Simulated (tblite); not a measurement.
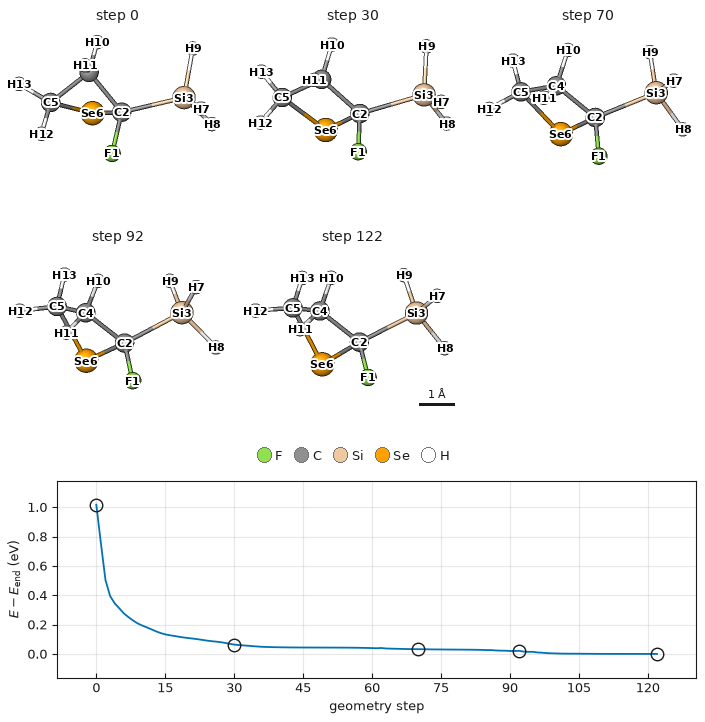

Frames of a relaxation of C$_{3}$H$_{7}$FSeSi, marked on the history of the run. Style: ball-and-stick. Shown face on.

Computed with GFN2-xTB geometry optimisation, gas phase in tblite 0.8.0. 

Describe the path.

Answer. H13 moves most after the best rigid fit: 1.71 Å. Largest moves by element: H 1.71 Å, Se 0.99 Å, F 0.80 Å, C 0.67 Å, Si 0.32 Å. Some distances before and after: C2–Se6 1.947 → 2.022 Å, C2–Si3 1.852 → 1.922 Å, C5–Se6 1.955 → 1.986 Å, C4–H10 1.105 → 1.092 Å. Bond angles that change, for instance: C2–C4–C5 86.2° → 98.8°, H10–C4–H11 116.0° → 108.6°, C4–C5–Se6 86.3° → 93.3°. Among other motions, torsion angles change about C4–C5 by about 70°, C2–C4 by about 70°, C5–Se6 by about 55°. The energy falls by 1.017 eV in 122 geometry steps. The run took 1.3 s on 1 thread of Arm Neoverse N1 (shared host). From step 0 to 30: H12 moves most (0.61 Å), energy −0.953 eV. From step 30 to 70: H atoms move most (0.66 Å), energy −0.031 eV. From step 70 to 92: H13 moves most (0.62 Å), energy −0.011 eV. From step 92 to 122: H8 moves most (0.33 Å), energy −0.021 eV.

```json
{"step": "0", "E − E(0), eV": "0.0000"}
{"step": "1", "E − E(0), eV": "-0.2617"}
{"step": "2", "E − E(0), eV": "-0.5135"}
{"step": "3", "E − E(0), eV": "-0.6221"}
{"step": "4", "E − E(0), eV": "-0.6718"}
{"step": "5", "E − E(0), eV": "-0.7061"}
{"step": "6", "E − E(0), eV": "-0.7409"}
{"step": "7", "E − E(0), eV": "-0.7663"}
{"step": "8", "E − E(0), eV": "-0.7894"}
{"step": "9", "E − E(0), eV": "-0.8089"}
{"step": "10", "E − E(0), eV": "-0.8239"}
{"step": "16", "E − E(0), eV": "-0.8899"}
{"step": "22", "E − E(0), eV": "-0.9166"}
{"step": "28", "E − E(0), eV": "-0.9418"}
{"step": "34", "E − E(0), eV": "-0.9639"}
{"step": "39", "E − E(0), eV": "-0.9713"}
{"step": "45", "E − E(0), eV": "-0.9733"}
{"step": "51", "E − E(0), eV": "-0.9739"}
{"step": "57", "E − E(0), eV": "-0.9752"}
{"step": "63", "E − E(0), eV": "-0.9799"}
{"step": "69", "E − E(0), eV": "-0.9844"}
{"step": "75", "E − E(0), eV": "-0.9866"}
{"step": "81", "E − E(0), eV": "-0.9882"}
{"step": "87", "E − E(0), eV": "-0.9936"}
{"step": "93", "E − E(0), eV": "-1.0014"}
{"step": "98", "E − E(0), eV": "-1.0115"}
{"step": "104", "E − E(0), eV": "-1.0155"}
{"step": "110", "E − E(0), eV": "-1.0167"}
{"step": "116", "E − E(0), eV": "-1.0170"}
{"step": "122", "E − E(0), eV": "-1.0172"}
```
